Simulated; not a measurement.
# Layer-resolved density of states of three layers of 2H-WSSe

The density of states of three layers of 2H-WSSe, projected onto the atoms of each layer (PBE-D3(BJ), 36 × 36 k-points in the plane). Symbols along the top name the layers, the dashed line is the valence edge. The brightest or darkest 1 % of values share one colour.

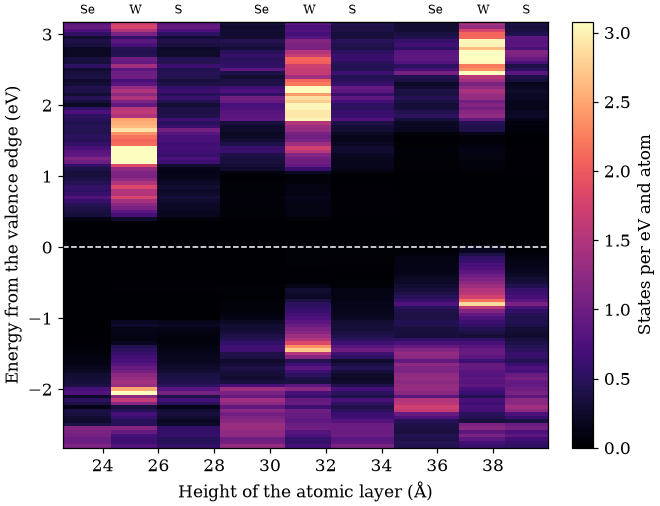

On this mesh of k-points the gap is 0.38 eV, and no layer has states in it. In the top 1 eV of the valence band the W layer at 37.6 Å has the most states per atom (1.06 per eV), in the lowest 1 eV of the conduction band the W layer at 25.2 Å (1.59). Spin–orbit coupling is left out. Whether such a sheet can be made isn't tested here.

Values given without a source come from calculations.

Measured cost: 5.8 min on 4 threads of Arm Neoverse V1, shared host (SCF, bands and DOS, PBE-D3(BJ), WSeS, 9 atoms, k-mesh 36×36×1, cutoff 420 eV).
